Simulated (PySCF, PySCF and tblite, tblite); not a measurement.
# 1,3-difluoropropane (C₃H₆F₂): conformers and averaged spectra, part 3 of 4

PySCF and tblite. Atoms count from 0. The steps go on from the part before.

### 18 Couplings, conformer 3: B3LYP/pcJ-1

Job settings and geometry (Å):

```
{"job": {"xc": "B3LYP", "basis": "pcJ-1", "kind": "j"}, "charge": 0, "multiplicity": 1}
F     -2.337803     0.019245    -0.653943
C     -1.261568     0.142173     0.185617
C      0.019552    -0.139675    -0.565207
C      1.245137    -0.017741     0.311155
F      2.374871    -0.277191    -0.419127
H     -1.391503    -0.563747     1.025915
H     -1.258769     1.165379     0.602414
H     -0.023738    -1.155296    -0.990501
H      0.107013     0.561863    -1.410399
H      1.329604     0.999346     0.734691
H      1.202630    -0.731685     1.153419
```

Standard output:

```text
coarse grid: 9152 points
cycle   1  E = -317.5046675724  dE =  3.523e-01  |g| = 6.481e-01  |ddm| = 2.408e+00
cycle   2  E = -317.4392348934  dE =  6.543e-02  |g| = 9.627e-01  |ddm| = 1.128e+00
cycle   3  E = -317.5690073418  dE = -1.298e-01  |g| = 7.333e-02  |ddm| = 6.901e-01
cycle   4  E = -317.5697858078  dE = -7.785e-04  |g| = 3.820e-02  |ddm| = 6.837e-02
cycle   5  E = -317.5701190776  dE = -3.333e-04  |g| = 4.747e-03  |ddm| = 2.942e-02
cycle   6  E = -317.5701230855  dE = -4.008e-06  |g| = 1.287e-03  |ddm| = 3.421e-03
final grid: 89064 points
cycle   7  E = -317.6154431654  dE = -1.261e-04  |g| = 6.855e-03  |ddm| = 1.372e-02
cycle   8  E = -317.6154333272  dE =  9.838e-06  |g| = 1.036e-02  |ddm| = 1.003e-02
cycle   9  E = -317.6154511504  dE = -1.782e-05  |g| = 5.898e-04  |ddm| = 6.226e-03
cycle  10  E = -317.6154511802  dE = -2.976e-08  |g| = 3.986e-04  |ddm| = 7.743e-04
cycle  11  E = -317.6154512125  dE = -3.238e-08  |g| = 2.954e-05  |ddm| = 2.921e-04
cycle  12  E = -317.6154512127  dE = -1.606e-10  |g| = 1.081e-05  |ddm| = 2.933e-05
converged SCF energy = -317.6154512127

Indirect spin-spin couplings (Hz)
  i      j    bonds     total        FC       PSO       DSO        SD
  0 F    1 C    1   -239.138  -286.313    25.572     0.658    20.945
  0 F    2 C    2     18.324    20.120    -2.524    -0.050     0.778
  0 F    3 C    3     14.683    16.134    -1.171    -0.258    -0.022
  0 F    4 F    4    -12.338     0.036   -17.032    -0.958     5.615
  0 F    5 H    2     53.506    47.180    10.917    -1.369    -3.221
  0 F    6 H    2     53.473    47.145    10.916    -1.370    -3.219
  0 F    7 H    3      8.771     7.861     1.475    -0.168    -0.398
  0 F    8 H    3      8.847     7.939     1.474    -0.166    -0.400
  0 F    9 H    4     -1.617    -1.528     0.981    -1.038    -0.032
  0 F   10 H    4     -1.597    -1.506     0.982    -1.040    -0.033
  1 C    2 C    1     39.354    40.134    -1.027     0.246         -
  1 C    3 C    2     10.216    10.039     0.120     0.057         -
  1 C    4 F    3     14.704    16.155    -1.168    -0.258    -0.025
  1 C    5 H    1    150.516   149.791    -0.285     1.010         -
  1 C    6 H    1    150.572   149.848    -0.286     1.010         -
  1 C    7 H    2     -7.057    -6.933    -0.075    -0.049         -
  1 C    8 H    2     -7.088    -6.963    -0.076    -0.048         -
  1 C    9 H    3      1.086     1.016    -0.058     0.128         -
  1 C   10 H    3      1.023     0.954    -0.056     0.125         -
  2 C    3 C    1     39.324    40.104    -1.026     0.246         -
  2 C    4 F    2     18.351    20.158    -2.532    -0.050     0.775
  2 C    5 H    2     -1.160    -1.070     0.018    -0.107         -
  2 C    6 H    2     -1.158    -1.068     0.017    -0.107         -
  2 C    7 H    1    135.561   133.826     0.768     0.967         -
  2 C    8 H    1    135.451   133.715     0.768     0.968         -
  2 C    9 H    2     -1.146    -1.057     0.018    -0.108         -
  2 C   10 H    2     -1.150    -1.060     0.018    -0.108         -
  3 C    4 F    1   -239.059  -286.152    25.518     0.659    20.916
  3 C    5 H    3      1.050     0.980    -0.056     0.127         -
  3 C    6 H    3      1.067     0.998    -0.058     0.127         -
  3 C    7 H    2     -7.057    -6.932    -0.076    -0.048         -
  3 C    8 H    2     -7.099    -6.976    -0.075    -0.048         -
  3 C    9 H    1    150.509   149.784    -0.285     1.011         -
  3 C   10 H    1    150.552   149.827    -0.285     1.010         -
  4 F    5 H    4     -1.610    -1.517     0.980    -1.041    -0.032
  4 F    6 H    4     -1.607    -1.518     0.982    -1.037    -0.034
  4 F    7 H    3      8.670     7.760     1.477    -0.171    -0.396
  4 F    8 H    3      8.991     8.087     1.466    -0.160    -0.402
  4 F    9 H    2     53.444    47.125    10.907    -1.368    -3.220
  4 F   10 H    2     53.454    47.129    10.912    -1.369    -3.217
  5 H    6 H    2    -10.101   -10.128     1.987    -1.960         -
  5 H    7 H    3      5.491     5.554     0.250    -0.313         -
  5 H    8 H    3     14.452    14.580     2.682    -2.809         -
  5 H    9 H    4     -0.204    -0.166     0.365    -0.402         -
  6 H    7 H    3     14.424    14.552     2.682    -2.810         -
  6 H    8 H    3      5.489     5.551     0.248    -0.310         -
  6 H   10 H    4     -0.204    -0.166     0.375    -0.413         -
  7 H    8 H    2    -12.650   -12.861     1.954    -1.743         -
  7 H    9 H    3     14.444    14.572     2.682    -2.809         -
  7 H   10 H    3      5.525     5.587     0.244    -0.307         -
  8 H    9 H    3      5.442     5.505     0.253    -0.316         -
  8 H   10 H    3     14.407    14.535     2.682    -2.810         -
  9 H   10 H    2    -10.068   -10.095     1.990    -1.963         -
```

Run time: 29 s. Hardware: 1 thread of Arm Neoverse V2, shared host; peak memory 0.81 GiB.

Key values: HOMO -9.23 eV, LUMO 0.94 eV; dipole 1.83 D.

### 19 Couplings, conformer 4: B3LYP/pcJ-1

Job settings and geometry (Å):

```
{"job": {"xc": "B3LYP", "basis": "pcJ-1", "kind": "j"}, "charge": 0, "multiplicity": 1}
F     -1.687269     1.123933     0.041056
C     -1.277279    -0.181270     0.088177
C      0.110446    -0.344830    -0.489825
C      1.215811     0.335513     0.285825
F      1.092916     1.697740     0.235073
H     -1.999492    -0.794473    -0.479251
H     -1.300472    -0.515716     1.142409
H      0.336338    -1.424066    -0.534476
H      0.117914     0.025344    -1.528490
H      1.197176     0.022301     1.345984
H      2.199337     0.058195    -0.132446
```

Standard output:

```text
coarse grid: 9152 points
cycle   1  E = -317.5016410031  dE =  3.570e-01  |g| = 6.567e-01  |ddm| = 2.404e+00
cycle   2  E = -317.4321663564  dE =  6.947e-02  |g| = 9.840e-01  |ddm| = 1.151e+00
cycle   3  E = -317.5693092570  dE = -1.371e-01  |g| = 7.056e-02  |ddm| = 7.046e-01
cycle   4  E = -317.5699745706  dE = -6.653e-04  |g| = 3.813e-02  |ddm| = 6.498e-02
cycle   5  E = -317.5703034152  dE = -3.288e-04  |g| = 5.175e-03  |ddm| = 2.940e-02
cycle   6  E = -317.5703084727  dE = -5.058e-06  |g| = 6.652e-04  |ddm| = 3.534e-03
final grid: 89064 points
cycle   7  E = -317.6147145273  dE = -1.265e-04  |g| = 6.633e-03  |ddm| = 1.365e-02
cycle   8  E = -317.6147059291  dE =  8.598e-06  |g| = 9.773e-03  |ddm| = 9.506e-03
cycle   9  E = -317.6147224811  dE = -1.655e-05  |g| = 6.765e-04  |ddm| = 5.614e-03
cycle  10  E = -317.6147225235  dE = -4.239e-08  |g| = 4.414e-04  |ddm| = 8.651e-04
cycle  11  E = -317.6147225614  dE = -3.792e-08  |g| = 2.705e-05  |ddm| = 3.397e-04
cycle  12  E = -317.6147225615  dE = -1.192e-10  |g| = 8.419e-06  |ddm| = 2.501e-05
converged SCF energy = -317.6147225615

Indirect spin-spin couplings (Hz)
  i      j    bonds     total        FC       PSO       DSO        SD
  0 F    1 C    1   -244.269  -288.643    23.294     0.709    20.371
  0 F    2 C    2     19.494    18.224    -0.394    -0.036     1.700
  0 F    3 C    3      0.324     0.509     0.018    -0.041    -0.161
  0 F    4 F    4     12.491    12.118    -4.141     0.465     4.048
  0 F    5 H    2     52.702    46.914    10.425    -1.314    -3.323
  0 F    6 H    2     55.680    49.622    10.532    -1.216    -3.258
  0 F    7 H    3     45.272    46.889     0.591    -2.042    -0.166
  0 F    8 H    3     12.391    10.875     1.948    -0.100    -0.332
  0 F    9 H    4      0.346    -0.043     1.184    -0.524    -0.270
  0 F   10 H    4     -0.700    -0.634     1.589    -1.529    -0.125
  1 C    2 C    1     40.761    41.491    -0.980     0.250         -
  1 C    3 C    2     -2.805    -2.608    -0.231     0.033         -
  1 C    4 F    3      0.133     0.342    -0.000    -0.048    -0.161
  1 C    5 H    1    153.220   152.494    -0.273     0.999         -
  1 C    6 H    1    150.244   149.511    -0.303     1.036         -
  1 C    7 H    2      1.784     1.796    -0.006    -0.006         -
  1 C    8 H    2     -6.018    -5.904    -0.081    -0.034         -
  1 C    9 H    3      4.678     4.745    -0.177     0.110         -
  1 C   10 H    3     10.361    10.416     0.347    -0.401         -
  2 C    3 C    1     40.762    41.493    -0.981     0.250         -
  2 C    4 F    2     19.574    18.370    -0.436    -0.035     1.676
  2 C    5 H    2     -0.764    -0.624    -0.036    -0.104         -
  2 C    6 H    2     -0.835    -0.741    -0.003    -0.090         -
  2 C    7 H    1    124.171   122.201     1.067     0.903         -
  2 C    8 H    1    134.319   132.582     0.775     0.961         -
  2 C    9 H    2     -0.823    -0.731    -0.001    -0.091         -
  2 C   10 H    2     -0.758    -0.617    -0.037    -0.105         -
  3 C    4 F    1   -244.077  -288.441    23.294     0.710    20.360
  3 C    5 H    3     10.366    10.421     0.347    -0.402         -
  3 C    6 H    3      4.512     4.579    -0.172     0.105         -
  3 C    7 H    2      1.710     1.724    -0.006    -0.008         -
  3 C    8 H    2     -6.098    -5.988    -0.078    -0.032         -
  3 C    9 H    1    150.182   149.450    -0.306     1.038         -
  3 C   10 H    1    153.115   152.386    -0.271     1.000         -
  4 F    5 H    4     -0.622    -0.553     1.570    -1.518    -0.120
  4 F    6 H    4      0.364     0.000     1.210    -0.579    -0.267
  4 F    7 H    3     45.076    46.671     0.614    -2.040    -0.171
  4 F    8 H    3     13.225    11.742     1.905    -0.068    -0.354
  4 F    9 H    2     55.617    49.520    10.560    -1.219    -3.244
  4 F   10 H    2     52.732    46.948    10.424    -1.316    -3.325
  5 H    6 H    2    -11.069   -11.092     2.022    -1.999         -
  5 H    7 H    3      2.842     2.888     0.002    -0.048         -
  5 H    8 H    3      3.925     3.997     0.255    -0.326         -
  5 H    9 H    4     -0.402    -0.310     1.362    -1.454         -
  5 H   10 H    4      1.583     1.637     1.617    -1.670         -
  6 H    7 H    3      1.160     1.196     0.362    -0.398         -
  6 H    8 H    3     13.663    13.786     2.664    -2.787         -
  6 H    9 H    4     -0.255    -0.341    -1.502     1.587         -
  6 H   10 H    4     -0.407    -0.316     1.340    -1.432         -
  7 H    8 H    2    -17.123   -17.297     2.071    -1.897         -
  7 H    9 H    3      1.022     1.061     0.401    -0.439         -
  7 H   10 H    3      3.067     3.112    -0.025    -0.021         -
  8 H    9 H    3     13.492    13.615     2.668    -2.791         -
  8 H   10 H    3      3.709     3.782     0.284    -0.358         -
  9 H   10 H    2    -11.140   -11.163     2.018    -1.995         -
```

Wall time 26 s (1 thread of Arm Neoverse V2, shared host); peak memory 0.81 GiB.

In short: HOMO -8.78 eV, LUMO 1.00 eV; dipole 3.46 D.

### 20 The ensemble: properties at PBE0/pcSseg-2

Job settings and geometry (Å):

```
{"job": {"study": "conf", "smiles": "FCCCF", "search": {"seed": 4812, "n_embed": 90, "ff_keep": 18, "window": 3.0, "nmax": 8, "temps": [250, 273.15, 298.15, 323.15, 373.15], "t_ref": 298.15, "order": 0.002, "geom": true}, "level": {"nmr": {"xc": "PBE0", "basis": "pcSseg-2"}, "sp": {"xc": "PBE0", "basis": "def2-TZVP"}, "j": {"xc": "B3LYP", "basis": "pcJ-1", "top": 4}}, "kind": "conf"}, "charge": 0, "multiplicity": 1}
F      1.559783    -0.705611    -1.007708
C      1.153965     0.424107    -0.335442
C      0.042746     0.078967     0.628572
C     -1.179580    -0.473359    -0.066759
F     -1.688978     0.464723    -0.934947
H      0.800851     1.159747    -1.076246
H      2.022648     0.846286     0.196727
H      0.403594    -0.664630     1.358560
H     -0.231600     0.984424     1.195264
H     -0.914086    -1.373095    -0.645990
H     -1.963918    -0.738889     0.662006
```

Standard output:

```text
conformer  sym    E(xTB)   E(DFT)   G(298.15 K)  weight  dipole/D
    1     C1      0.005    0.844    0.324   0.3557    1.909
    2     C2      0.000    0.000    0.000   0.6148    2.072
    3     C2v     0.964    1.941    2.087   0.0181    1.712
    4     Cs      2.720    2.525    2.368   0.0113    3.329

mean shielding (ppm) by class
class atoms           250 K   273.15 K   298.15 K   323.15 K   373.15 K
  0 F  0,4           424.52    424.276    424.039    423.827    423.466
  1 C  1,3          102.258    102.148    102.042    101.946    101.783
  2 C  2            148.122    148.124    148.125    148.126    148.127
  3 H  5,6,9         26.747      26.75     26.754     26.757     26.762
  4 H  7,8            29.43     29.422     29.415     29.408     29.397
```

The search (ETKDG and KDG, MMFF94s, GFN2-xTB) embedded 90 structures, kept 4 distinct ones after the force field and 4 after xTB; 4 were carried on (window 3.0 kcal/mol at the search's own energies). Energies: PBE0/def2-TZVP with D3(BJ).

Conformer by conformer (298 K):

```csv
no.,group,mirror pair,ΔE xTB,ΔE DFT,ΔG,weight (%),μ (D),F0–C1–C2–C3 (°),C1–C2–C3–F4 (°),"A, B, C (GHz)"
1,C1,yes,0.01,0.84,0.32,35.6,1.91,-60,179,"13.73, 2.36, 2.18"
2,C2,yes,0.00,0.00,0.00,61.5,2.07,-61,-61,"9.12, 3.03, 2.81"
3,C2v,no,0.96,1.94,2.09,1.8,1.71,180,-180,"21.89, 1.93, 1.84"
4,Cs,no,2.72,2.52,2.37,1.1,3.33,66,-67,"8.06, 3.68, 2.77"
```

Energies in kcal/mol. ΔG holds xTB vibrations and rotation, symmetry numbers and mirror pairs.

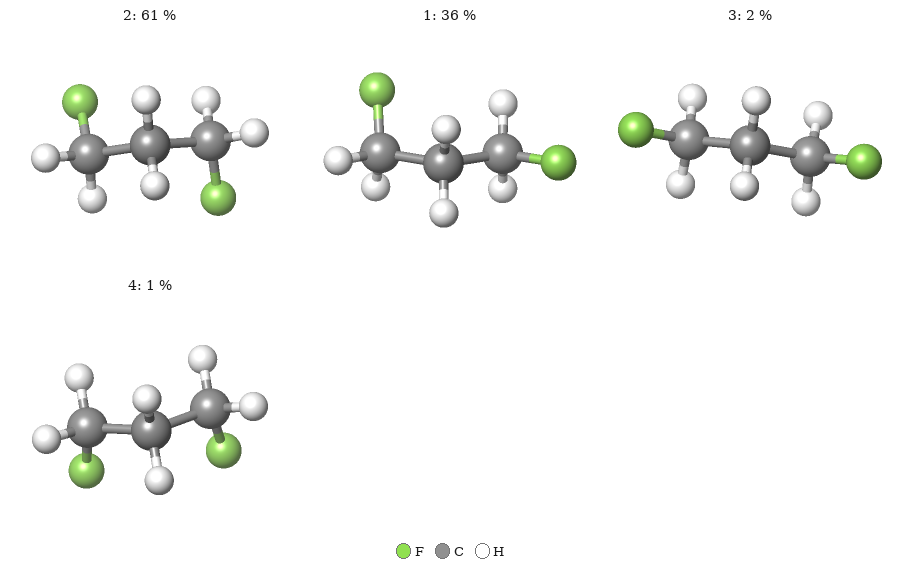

Conformers, most populated first.

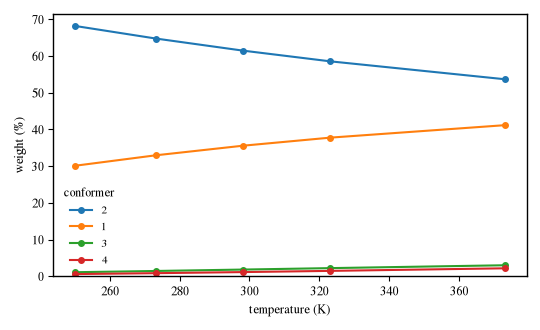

Weights against temperature.

How the weights hang on the way they are made:

```csv
scheme,2,1,3,4,mean μ (D)
DFT free energy,61,36,2,1,2.02
"DFT energy, symmetry counted",66,32,1,1,2.03
DFT energy alone,77,19,3,1,2.04
"xTB energy, symmetry counted",32,64,3,0,1.96
xTB free energy,28,67,4,0,1.95
lowest conformer only,100,0,0,0,2.07
equal weights,25,25,25,25,2.26
conformers found from three starts alone,0,100,0,0,1.91
```

Shifts against references run at the same level (¹³C TMS 184.1, ¹H TMS 31.25, ¹⁹F CFCl3 175.8 ppm of shielding), by class of atoms, at 298 K:

```csv
atoms,environment,no. 2,no. 1,no. 3,average
"C1, C3",sp3 CH2 bonded to F,80.9,84.0,82.3,82.1
C2,sp3 CH2,36.0,36.0,35.9,36.0
"H5, H6, H9, H10",hydrogen on an sp3 CH2 bonded to F,4.52,4.45,4.19,4.49
"H7, H8",hydrogen on an sp3 CH2,1.74,1.96,2.19,1.83
"F0, F4",fluorine on an sp3 carbon,-250.9,-244.0,-246.6,-248.2
```

Couplings (Hz, B3LYP/pcJ-1; one pair named for each class, the eight largest averages at most for each number of bonds), from conformers that hold 100 % of the weight:

```csv
pair,bonds,no. 2,no. 1,no. 3,average
F0–C1,1,-233.0,-234.6,-239.1,-233.8
C1–H5,1,155.7,153.6,150.5,154.8
C2–H7,1,130.5,132.8,135.5,131.4
C1–C2,1,40.1,39.7,39.3,40.0
F0–H5,2,54.1,54.1,53.5,54.1
F0–C2,2,19.6,18.6,18.3,19.2
H7–H8,2,-16.3,-15.0,-12.7,-15.8
H5–H6,2,-10.3,-10.7,-10.1,-10.5
C1–H7,2,-1.3,-4.4,-7.1,-2.5
C2–H5,2,-1.0,-1.0,-1.1,-1.0
F0–H7,3,26.3,17.8,8.8,23.0
H5–H7,3,8.1,7.0,5.5,7.7
H5–H8,3,3.5,8.7,14.4,5.5
F0–C3,3,3.4,8.7,14.7,5.4
C1–H9,3,5.7,4.5,1.1,5.2
F0–F4,4,-0.5,-2.0,-12.3,-1.1
F0–H9,4,1.0,0.7,-1.6,0.8
H5–H10,4,-0.7,-0.5,0.0,-0.6
```

Effective distances for nuclear Overhauser effects, ⟨r⁻⁶⟩^(−1/6) as a mean over all pairs of two classes, so longer than the nearest pair where a class holds remote atoms (Å): H5···H7 2.59.

### 21 Shieldings, conformer 1: PBE0/pcSseg-1 in cyclohexane

Job settings and geometry (Å):

```
{"job": {"xc": "PBE0", "basis": "pcSseg-1", "solvent": "cyclohexane", "kind": "nmr", "pop": false}, "charge": 0, "multiplicity": 1}
F     -1.619675     1.174971     0.054262
C     -1.253579    -0.097561    -0.318395
C      0.040321    -0.488568     0.353280
C      1.190460     0.425288    -0.006270
F      2.328354     0.032812     0.652138
H     -1.153504    -0.115620    -1.419063
H     -2.064307    -0.790297    -0.037971
H     -0.094960    -0.479368     1.447138
H      0.291431    -1.523629     0.068041
H      1.385786     0.399547    -1.094017
H      0.955097     1.465097     0.274892
```

Standard output:

```text
coarse grid: 9152 points
cycle   1  E = -317.1455056394  dE =  3.905e-01  |g| = 5.897e-01  |ddm| = 2.635e+00
cycle   2  E = -317.1082440432  dE =  3.726e-02  |g| = 8.021e-01  |ddm| = 8.505e-01
cycle   3  E = -317.2002429373  dE = -9.200e-02  |g| = 5.268e-02  |ddm| = 5.092e-01
cycle   4  E = -317.2006791211  dE = -4.362e-04  |g| = 2.500e-02  |ddm| = 4.761e-02
cycle   5  E = -317.2008241861  dE = -1.451e-04  |g| = 3.432e-03  |ddm| = 2.009e-02
cycle   6  E = -317.2008265425  dE = -2.356e-06  |g| = 6.657e-04  |ddm| = 2.445e-03
final grid: 89064 points
cycle   7  E = -317.2441919420  dE = -3.172e-05  |g| = 7.515e-03  |ddm| = 1.668e-02
cycle   8  E = -317.2441840236  dE =  7.918e-06  |g| = 1.028e-02  |ddm| = 1.138e-02
cycle   9  E = -317.2442042257  dE = -2.020e-05  |g| = 8.729e-04  |ddm| = 6.168e-03
cycle  10  E = -317.2442043538  dE = -1.281e-07  |g| = 1.801e-04  |ddm| = 7.470e-04
cycle  11  E = -317.2442043589  dE = -5.092e-09  |g| = 2.680e-05  |ddm| = 1.188e-04
cycle  12  E = -317.2442043590  dE = -1.260e-10  |g| = 1.145e-05  |ddm| = 2.420e-05
converged SCF energy = -317.2442043590

GIAO shielding tensors (ppm)
atom      isotropic    diamagn.    paramagn.     s11        s22        s33       span
  0 F      425.193     473.720     -48.528    380.634    433.686    461.258     80.624
  1 C      103.919     242.194    -138.276     65.506     82.661    163.589     98.082
  2 C      150.225     249.266     -99.041    134.291    150.469    165.916     31.625
  3 C      101.799     243.394    -141.595     61.552     79.915    163.929    102.377
  4 F      425.442     470.699     -45.257    390.205    423.570    462.551     72.346
  5 H       26.869      28.566      -1.697     22.701     27.023     30.882      8.181
  6 H       26.574      27.724      -1.150     22.234     26.577     30.912      8.678
  7 H       28.946      29.807      -0.860     25.800     28.034     33.005      7.205
  8 H       29.674      29.966      -0.292     26.213     28.130     34.679      8.466
  9 H       26.755      28.771      -2.015     22.713     27.577     29.976      7.264
 10 H       26.483      28.723      -2.240     21.764     27.899     29.787      8.023
```

It took 6.6 s on 1 thread of Arm Neoverse V2, shared host; peak memory 0.59 GiB.

In short: HOMO -9.19 eV, LUMO 1.56 eV; dipole 2.19 D.

### 22 Shieldings, conformer 2: PBE0/pcSseg-1 in cyclohexane

Job settings and geometry (Å):

```
{"job": {"xc": "PBE0", "basis": "pcSseg-1", "solvent": "cyclohexane", "kind": "nmr", "pop": false}, "charge": 0, "multiplicity": 1}
F      1.559783    -0.705611    -1.007708
C      1.153965     0.424107    -0.335442
C      0.042746     0.078967     0.628572
C     -1.179580    -0.473359    -0.066759
F     -1.688978     0.464723    -0.934947
H      0.800851     1.159747    -1.076246
H      2.022648     0.846286     0.196727
H      0.403594    -0.664630     1.358560
H     -0.231600     0.984424     1.195264
H     -0.914086    -1.373095    -0.645990
H     -1.963918    -0.738889     0.662006
```

Standard output:

```text
coarse grid: 9152 points
cycle   1  E = -317.1481714614  dE =  3.880e-01  |g| = 5.873e-01  |ddm| = 2.638e+00
cycle   2  E = -317.1122433983  dE =  3.593e-02  |g| = 7.958e-01  |ddm| = 8.178e-01
cycle   3  E = -317.2024930571  dE = -9.025e-02  |g| = 5.137e-02  |ddm| = 4.876e-01
cycle   4  E = -317.2028979454  dE = -4.049e-04  |g| = 2.462e-02  |ddm| = 4.621e-02
cycle   5  E = -317.2030380963  dE = -1.402e-04  |g| = 3.495e-03  |ddm| = 1.977e-02
cycle   6  E = -317.2030405814  dE = -2.485e-06  |g| = 4.804e-04  |ddm| = 2.406e-03
final grid: 89064 points
cycle   7  E = -317.2460544288  dE = -3.231e-05  |g| = 7.544e-03  |ddm| = 1.769e-02
cycle   8  E = -317.2460465689  dE =  7.860e-06  |g| = 1.031e-02  |ddm| = 1.128e-02
cycle   9  E = -317.2460666986  dE = -2.013e-05  |g| = 8.336e-04  |ddm| = 6.031e-03
cycle  10  E = -317.2460668165  dE = -1.179e-07  |g| = 1.940e-04  |ddm| = 7.222e-04
cycle  11  E = -317.2460668225  dE = -5.980e-09  |g| = 2.501e-05  |ddm| = 1.308e-04
cycle  12  E = -317.2460668226  dE = -1.104e-10  |g| = 8.352e-06  |ddm| = 2.241e-05
converged SCF energy = -317.2460668226

GIAO shielding tensors (ppm)
atom      isotropic    diamagn.    paramagn.     s11        s22        s33       span
  0 F      430.750     473.688     -42.938    381.903    442.374    467.972     86.069
  1 C      105.768     241.979    -136.211     67.756     81.533    168.015    100.260
  2 C      150.182     249.608     -99.426    144.180    149.976    156.390     12.210
  3 C      105.708     241.995    -136.286     67.706     81.485    167.934    100.228
  4 F      430.560     473.693     -43.132    381.785    442.153    467.743     85.958
  5 H       26.500      28.513      -2.013     22.725     26.761     30.012      7.287
  6 H       26.701      27.832      -1.131     22.238     26.652     31.212      8.974
  7 H       29.550      29.923      -0.373     25.740     27.861     35.050      9.310
  8 H       29.547      29.918      -0.371     25.737     27.856     35.047      9.309
  9 H       26.490      28.505      -2.015     22.720     26.752     29.998      7.279
 10 H       26.693      27.827      -1.134     22.231     26.643     31.204      8.973
```

Run time: 6.7 s. Hardware: 1 thread of Arm Neoverse V2, shared host; peak memory 0.59 GiB.

This run: HOMO -9.21 eV, LUMO 1.65 eV; dipole 2.32 D.

(Part 3 of 4 ends here.)
